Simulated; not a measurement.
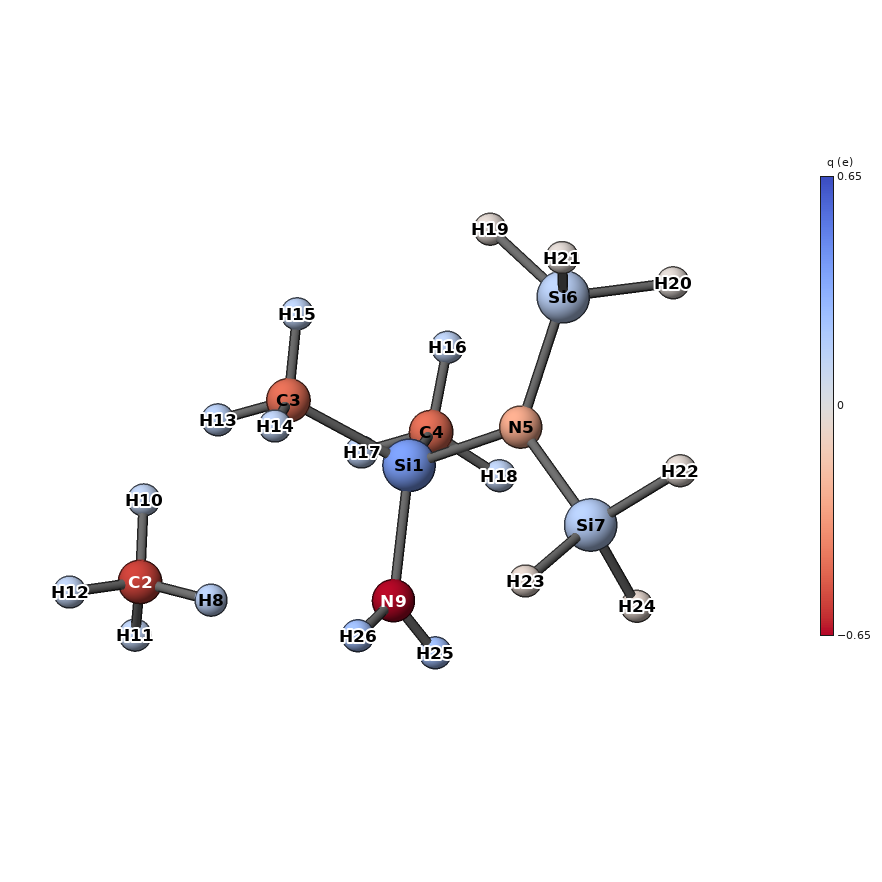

Atoms are coloured by their Mulliken charges. The geometry was computed by an optimisation with PBE0-D4/def2-TZVP. No frequency run is at hand to confirm it as a minimum. Level of theory: RKS PBE0-D4/def2-TZVP.

Which atom carries the highest charge (most positive or least negative)?

Si1 (0.38 e).

And the lowest?

N9 (−0.64 e).

List the Mulliken charges.

| atom | value (e) |
| --- | --- |
| Si1 | 0.38 |
| C2 | −0.55 |
| C3 | −0.45 |
| C4 | −0.44 |
| N5 | −0.26 |
| Si6 | 0.15 |
| Si7 | 0.17 |
| H8 | 0.15 |
| N9 | −0.64 |
| H10 | 0.13 |
| H11 | 0.13 |
| H12 | 0.13 |
| H13 | 0.15 |
| H14 | 0.13 |
| H15 | 0.14 |
| H16 | 0.14 |
| H17 | 0.14 |
| H18 | 0.13 |
| H19 | −0.03 |
| H20 | −0.03 |
| H21 | −0.03 |
| H22 | −0.03 |
| H23 | −0.05 |
| H24 | −0.05 |
| H25 | 0.24 |
| H26 | 0.24 |

Mulliken values depend strongly on the basis set and can even reverse the polarity of a bond.

Run time: the PBE0-D4/def2-TZVP run behind this (26 atoms in its input) took 3.2 min of wall time on one NVIDIA H100 GPU, with 4 threads of AMD EPYC 7R13. The host and GPU were shared, and the program was a development build.
